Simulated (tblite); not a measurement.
## Run report: B2NH5, geometry relaxation (part 1 of 2)

System: B2NH5.
Method: GFN2-xTB geometry optimisation, gas phase (tblite 0.8.0).

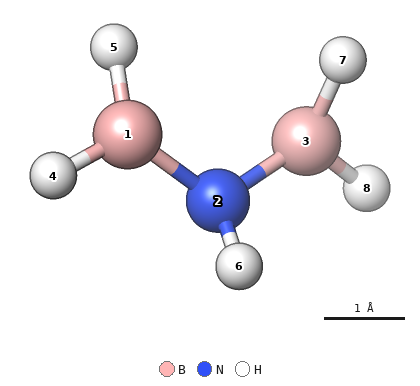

The structure as given in the input (ball-and-stick view, seen at a tilt; atoms are numbered from 1 in the order of the input).

Input
```
{"job": {"kind": "relax", "xc": "GFN2-xTB", "basis": "xTB"}, "charge": 0, "multiplicity": 1}
B      1.298700     0.105000     0.113900
N     -0.051600    -0.560400     0.258700
B     -1.216600     0.268600    -0.071000
H      2.268700    -0.470300     0.388700
H      1.360700     1.291900     0.181400
H     -0.096400    -1.547000    -0.053600
H     -1.259400     1.027900    -1.012800
H     -2.286000    -0.096900     0.301000
```

The first line tells a small driver script what to run in tblite; the rest is the geometry in Å.

Run as:
```bash
OMP_NUM_THREADS=1 python <driver script> task.json out
```

What the program printed
```
step      E/eV     max force
  0    -216.30227    3.374
  1    -216.58357    2.164
  2    -216.85592    2.515
  3    -216.98021    0.877
  4    -217.04100    0.692
  5    -217.07793    0.799
  6    -217.12743    0.947
  7    -217.15565    0.620
  8    -217.17537    0.447
  9    -217.19061    0.338
 10    -217.20197    0.436
 11    -217.21060    0.315
 12    -217.21789    0.350
 13    -217.23156    0.430
 14    -217.25597    0.627
 15    -217.28203    0.734
 16    -217.30240    0.507
 17    -217.32455    0.296
 18    -217.32934    0.252
 19    -217.33622    0.189
 20    -217.34117    0.136
 21    -217.34316    0.095
 22    -217.34394    0.091
 23    -217.34455    0.081
 24    -217.34543    0.104
 25    -217.34635    0.101
 26    -217.34688    0.074
 27    -217.34722    0.078
 28    -217.34759    0.074
 29    -217.34809    0.078
 30    -217.34858    0.078
 31    -217.34891    0.049
 32    -217.34913    0.043
 33    -217.34932    0.054
 34    -217.34947    0.041
 35    -217.34954    0.018
 36    -217.34956    0.010
```

Trajectory as extended XYZ (Å, eV, eV/Å), 37 frames, from step=0 to step=36
```
8
Properties=species:S:1:pos:R:3:forces:R:3 step=0 energy=-216.30227
B     1.2987    0.1050    0.1139   -2.1190  -0.5610   1.4040
N    -0.0516   -0.5604    0.2587    1.9120   1.6680  -2.2240
B    -1.2166    0.2686   -0.0710   -0.3440  -1.1580  -0.7890
H     2.2687   -0.4703    0.3887    0.1120  -0.4380  -0.3700
H     1.3607    1.2919    0.1814   -0.2510  -0.4410  -0.2990
H    -0.0964   -1.5470   -0.0536   -0.0800   0.8800   1.1380
H    -1.2594    1.0279   -1.0128    0.4390  -0.0190   0.9730
H    -2.2860   -0.0969    0.3010    0.3310   0.0700   0.1670
8
Properties=species:S:1:pos:R:3:forces:R:3 step=1 energy=-216.58357
B     1.2685    0.0970    0.1339   -0.5010  -0.1280   1.1420
N    -0.0243   -0.5366    0.2269    0.5110   0.8930  -1.9040
B    -1.2215    0.2521   -0.0823   -0.0380  -0.8330  -0.7380
H     2.2703   -0.4766    0.3835   -0.2720  -0.2700  -0.3900
H     1.3571    1.2856    0.1771   -0.2990  -0.4240  -0.2230
H    -0.0976   -1.5345   -0.0373    0.0260   0.8060   1.0950
H    -1.2532    1.0277   -0.9989    0.3470   0.0390   0.8130
H    -2.2813   -0.0959    0.3034    0.2270  -0.0830   0.2040
8
Properties=species:S:1:pos:R:3:forces:R:3 step=2 energy=-216.85592
B     1.2341    0.0881    0.1856    2.2730   0.9810   0.4440
N     0.0088   -0.4918    0.1417   -2.0130  -0.7180  -1.0420
B    -1.2255    0.2134   -0.1147    0.0550  -0.1410  -0.5630
H     2.2615   -0.4896    0.3667   -0.4830  -0.2090  -0.1800
H     1.3445    1.2671    0.1669   -0.2550  -0.1530  -0.0280
H    -0.0972   -1.4989    0.0106    0.1450   0.2550   0.8190
H    -1.2374    1.0289   -0.9623    0.1430   0.3110   0.3480
H    -2.2706   -0.0983    0.3120    0.1360  -0.3270   0.2010
8
Properties=species:S:1:pos:R:3:forces:R:3 step=3 energy=-216.98021
B     1.2477    0.0975    0.2101    0.8400   0.2510  -0.0030
N    -0.0027   -0.4838    0.0973   -0.4330  -0.1620  -0.5030
B    -1.2280    0.1971   -0.1337   -0.2380   0.1650  -0.4700
H     2.2539   -0.4980    0.3589   -0.2830  -0.2680  -0.0190
H     1.3370    1.2589    0.1628   -0.1310   0.2180   0.0400
H    -0.0956   -1.4835    0.0383    0.1100  -0.3150   0.6730
H    -1.2297    1.0337   -0.9447    0.0510   0.5080   0.1350
H    -2.2645   -0.1031    0.3175    0.0830  -0.3960   0.1460
8
Properties=species:S:1:pos:R:3:forces:R:3 step=4 energy=-217.04100
B     1.2593    0.1034    0.2316   -0.0830  -0.0240  -0.4420
N    -0.0047   -0.4718    0.0484    0.2140  -0.3990  -0.0370
B    -1.2366    0.1852   -0.1596   -0.1760   0.2430  -0.2530
H     2.2436   -0.5111    0.3518   -0.0720  -0.3180   0.1230
H     1.3284    1.2569    0.1596   -0.0060   0.3880   0.0970
H    -0.0927   -1.4771    0.0757    0.1380  -0.1520   0.5350
H    -1.2218    1.0478   -0.9261   -0.0680   0.6840  -0.0790
H    -2.2575   -0.1144    0.3248    0.0540  -0.4220   0.0550
8
Properties=species:S:1:pos:R:3:forces:R:3 step=5 energy=-217.07793
B     1.2650    0.1070    0.2350   -0.4910  -0.1310  -0.6160
N    -0.0036   -0.4742    0.0215    0.2600  -0.1010   0.1470
B    -1.2439    0.1830   -0.1778    0.1090   0.1140  -0.0940
H     2.2369   -0.5239    0.3503   -0.0170  -0.2680   0.1710
H     1.3237    1.2626    0.1597    0.0450   0.3070   0.1010
H    -0.0885   -1.4754    0.1055    0.1280  -0.1800   0.4190
H    -1.2188    1.0678   -0.9176   -0.1170   0.6290  -0.0820
H    -2.2527   -0.1282    0.3297    0.0830  -0.3710  -0.0460
8
Properties=species:S:1:pos:R:3:forces:R:3 step=6 energy=-217.12743
B     1.2674    0.1114    0.2241   -0.6480  -0.1840  -0.6650
N    -0.0033   -0.4800   -0.0117    0.2120  -0.0290   0.3510
B    -1.2490    0.1824   -0.2050    0.2640   0.0510   0.0680
H     2.2259   -0.5475    0.3524   -0.0920  -0.0760   0.1740
H     1.3181    1.2771    0.1625    0.0960   0.0310   0.0620
H    -0.0794   -1.4786    0.1567    0.1000   0.1320   0.1880
H    -1.2178    1.1104   -0.9077   -0.1550   0.2930   0.0830
H    -2.2439   -0.1563    0.3351    0.2220  -0.2170  -0.2620
8
Properties=species:S:1:pos:R:3:forces:R:3 step=7 energy=-217.15565
B     1.2633    0.1119    0.2012   -0.4150  -0.1560  -0.4340
N    -0.0041   -0.4900   -0.0152    0.0290   0.3580   0.2120
B    -1.2473    0.1877   -0.2159    0.3050  -0.0720   0.1540
H     2.2181   -0.5603    0.3581   -0.1910   0.0750   0.1060
H     1.3179    1.2872    0.1661    0.0810  -0.2000  -0.0200
H    -0.0724   -1.4808    0.1837    0.0370   0.0650   0.1220
H    -1.2215    1.1387   -0.9039   -0.1190   0.0270   0.2240
H    -2.2359   -0.1757    0.3323    0.2740  -0.0960  -0.3640
8
Properties=species:S:1:pos:R:3:forces:R:3 step=8 energy=-217.17537
B     1.2561    0.1103    0.1785   -0.0190  -0.0280  -0.1630
N    -0.0059   -0.4907   -0.0140   -0.0840   0.1630   0.1300
B    -1.2411    0.1904   -0.2203    0.1280  -0.0070   0.1310
H     2.2088   -0.5671    0.3637   -0.2460   0.1470   0.0330
H     1.3190    1.2902    0.1680    0.0630  -0.3020  -0.1030
H    -0.0672   -1.4817    0.2041   -0.0060   0.2120   0.0450
H    -1.2262    1.1579   -0.8974   -0.0740  -0.1390   0.3040
H    -2.2256   -0.1905    0.3238    0.2360  -0.0480  -0.3770
8
Properties=species:S:1:pos:R:3:forces:R:3 step=9 energy=-217.19061
B     1.2500    0.1080    0.1582    0.3090   0.0790   0.0860
N    -0.0077   -0.4897   -0.0060   -0.1700   0.1130  -0.0140
B    -1.2343    0.1937   -0.2185    0.0000   0.0270   0.0720
H     2.1983   -0.5675    0.3688   -0.2050   0.1240  -0.0250
H     1.3220    1.2862    0.1672    0.0420  -0.2610  -0.1770
H    -0.0641   -1.4780    0.2153   -0.0490   0.1360   0.0530
H    -1.2315    1.1666   -0.8881   -0.0170  -0.1500   0.3020
H    -2.2143   -0.2005    0.3094    0.0900  -0.0680  -0.2980
8
Properties=species:S:1:pos:R:3:forces:R:3 step=10 energy=-217.20197
B     1.2479    0.1072    0.1459    0.3830   0.1030   0.1800
N    -0.0095   -0.4843   -0.0062   -0.1130  -0.1400   0.0110
B    -1.2298    0.1947   -0.2191   -0.1000   0.0930   0.0240
H     2.1858   -0.5679    0.3716   -0.0800   0.0460  -0.0320
H     1.3242    1.2785    0.1629    0.0530  -0.1030  -0.2160
H    -0.0622   -1.4714    0.2305   -0.0710   0.2010   0.0030
H    -1.2351    1.1735   -0.8729    0.0130  -0.0830   0.2380
H    -2.2032   -0.2115    0.2936   -0.0840  -0.1170  -0.2080
8
Properties=species:S:1:pos:R:3:forces:R:3 step=11 energy=-217.21060
B     1.2502    0.1072    0.1395    0.2060   0.0430   0.1810
N    -0.0106   -0.4815   -0.0053   -0.0140  -0.0270   0.0000
B    -1.2277    0.1969   -0.2184   -0.0720   0.0240   0.0320
H     2.1754   -0.5673    0.3735    0.0980  -0.0690  -0.0060
H     1.3273    1.2707    0.1551    0.0720   0.0870  -0.2310
H    -0.0623   -1.4620    0.2416   -0.0880   0.0450   0.0160
H    -1.2377    1.1769   -0.8564    0.0350   0.0640   0.1340
H    -2.1964   -0.2221    0.2768   -0.2360  -0.1670  -0.1250
8
Properties=species:S:1:pos:R:3:forces:R:3 step=12 energy=-217.21789
B     1.2542    0.1079    0.1380   -0.0080  -0.0120   0.1170
N    -0.0109   -0.4776   -0.0099    0.0970  -0.0510   0.0930
B    -1.2274    0.1972   -0.2203   -0.0800  -0.0090   0.0550
H     2.1679   -0.5706    0.3746    0.2270  -0.1380   0.0310
H     1.3304    1.2666    0.1446    0.1020   0.2040  -0.2260
H    -0.0633   -1.4532    0.2566   -0.0870   0.0350  -0.0310
H    -1.2387    1.1845   -0.8387    0.0340   0.1460   0.0640
H    -2.1941   -0.2360    0.2614   -0.2850  -0.1750  -0.1030
8
Properties=species:S:1:pos:R:3:forces:R:3 step=13 energy=-217.23156
B     1.2621    0.1090    0.1370   -0.3150  -0.0800   0.0190
N    -0.0105   -0.4727   -0.0112    0.1990   0.1520   0.1680
B    -1.2282    0.1986   -0.2196   -0.0640  -0.1140   0.0900
H     2.1602   -0.5775    0.3778    0.3700  -0.2040   0.0780
H     1.3391    1.2632    0.1205    0.1390   0.3000  -0.2120
H    -0.0675   -1.4372    0.2781   -0.0750  -0.1490  -0.0390
H    -1.2401    1.1985   -0.8068    0.0300   0.2500  -0.0130
H    -2.1968   -0.2630    0.2306   -0.2850  -0.1550  -0.0910
8
Properties=species:S:1:pos:R:3:forces:R:3 step=14 energy=-217.25597
B     1.2753    0.1109    0.1346   -0.6070  -0.1250  -0.0950
N    -0.0096   -0.4607   -0.0078    0.2890   0.2610   0.3390
B    -1.2309    0.2000   -0.2151   -0.1620  -0.1780   0.0740
H     2.1519   -0.5939    0.3858    0.4560  -0.1970   0.1150
H     1.3594    1.2615    0.0685    0.1880   0.3050  -0.1820
H    -0.0774   -1.4102    0.3180   -0.0270  -0.2920  -0.0940
H    -1.2429    1.2300   -0.7445    0.0060   0.2630  -0.0410
H    -2.2077   -0.3188    0.1668   -0.1430  -0.0370  -0.1170
8
Properties=species:S:1:pos:R:3:forces:R:3 step=15 energy=-217.28203
B     1.2908    0.1127    0.1308   -0.7150  -0.0940  -0.1370
N    -0.0085   -0.4433    0.0174    0.2250   0.5640   0.3400
B    -1.2376    0.2030   -0.1989   -0.2980  -0.3040  -0.0140
H     2.1507   -0.6121    0.3989    0.4000  -0.0870   0.0980
H     1.3933    1.2611   -0.0080    0.1960   0.1240  -0.1240
H    -0.0941   -1.3795    0.3552    0.0470  -0.6140  -0.0220
H    -1.2480    1.2664   -0.6628   -0.0400   0.2010  -0.0080
H    -2.2286   -0.3895    0.0736    0.1860   0.2100  -0.1330
8
Properties=species:S:1:pos:R:3:forces:R:3 step=16 energy=-217.30240
B     1.2927    0.1135    0.1307   -0.4610  -0.0560  -0.0890
N    -0.0086   -0.4321    0.0394    0.0050   0.3660   0.3130
B    -1.2450    0.2016   -0.1879   -0.1850  -0.2080  -0.1120
H     2.1591   -0.6162    0.4048    0.2160   0.0470   0.0360
H     1.4104    1.2618   -0.0402    0.1590  -0.0130  -0.0800
H    -0.1017   -1.3771    0.3585    0.1080  -0.4950  -0.0130
H    -1.2506    1.2760   -0.6350   -0.0690   0.1340   0.0370
H    -2.2381   -0.4086    0.0361    0.2280   0.2260  -0.0910
8
Properties=species:S:1:pos:R:3:forces:R:3 step=17 energy=-217.32455
B     1.2874    0.1132    0.1275    0.0510  -0.0030   0.0910
N    -0.0138   -0.4199    0.0842   -0.2630  -0.0900   0.1030
B    -1.2551    0.1998   -0.1722    0.0940  -0.0170  -0.2000
H     2.1771   -0.6102    0.4110   -0.0950   0.1940  -0.0890
H     1.4313    1.2617   -0.0679    0.0500  -0.1600  -0.0400
H    -0.1071   -1.3926    0.3405    0.1620  -0.1120   0.0550
H    -1.2563    1.2761   -0.6204   -0.0640   0.1200   0.0900
H    -2.2453   -0.4092    0.0036    0.0650   0.0670  -0.0100
8
Properties=species:S:1:pos:R:3:forces:R:3 step=18 energy=-217.32934
B     1.2869    0.1129    0.1204    0.0480  -0.0180   0.1560
N    -0.0180   -0.4161    0.0954   -0.1230  -0.1690   0.0850
B    -1.2554    0.2004   -0.1730   -0.0370   0.0380  -0.2040
H     2.1736   -0.6116    0.4144   -0.1020   0.2010  -0.1130
H     1.4408    1.2589   -0.0844    0.0240  -0.1740  -0.0480
H    -0.1060   -1.3914    0.3534    0.1430  -0.0050   0.0280
H    -1.2605    1.2904   -0.5998   -0.0570  -0.0050   0.1180
H    -2.2433   -0.4247   -0.0200    0.1050   0.1330  -0.0220
8
Properties=species:S:1:pos:R:3:forces:R:3 step=19 energy=-217.33622
B     1.2831    0.1109    0.1165    0.0290   0.0150   0.1860
N    -0.0242   -0.4148    0.1103    0.0200  -0.1650   0.0030
B    -1.2559    0.2008   -0.1784   -0.0500   0.0760  -0.1360
H     2.1690   -0.6063    0.4147   -0.0440   0.1150  -0.0970
H     1.4504    1.2512   -0.0992   -0.0190  -0.1250  -0.0620
H    -0.1006   -1.3932    0.3637    0.0740   0.0480   0.0300
H    -1.2664    1.3025   -0.5801   -0.0280  -0.0750   0.1090
H    -2.2372   -0.4323   -0.0412    0.0180   0.1110  -0.0330
8
Properties=species:S:1:pos:R:3:forces:R:3 step=20 energy=-217.34117
B     1.2804    0.1097    0.1209   -0.0180   0.0890   0.1010
N    -0.0283   -0.4126    0.1226    0.0610  -0.1030  -0.0440
B    -1.2575    0.2005   -0.1844   -0.0310   0.0420  -0.0350
H     2.1656   -0.6008    0.4131    0.0440   0.0030  -0.0360
H     1.4609    1.2413   -0.1207   -0.0570  -0.0710  -0.0450
H    -0.0966   -1.3906    0.3754    0.0180   0.0140   0.0390
H    -1.2714    1.3128   -0.5535   -0.0150  -0.0820   0.0680
H    -2.2352   -0.4413   -0.0670   -0.0020   0.1090  -0.0490
```

Timing: the GFN2-xTB geometry optimisation behind this (8 atoms in its input) took 0.07 s (wall time) on one thread of Arm Neoverse V2. The host was shared, so the time is rough.
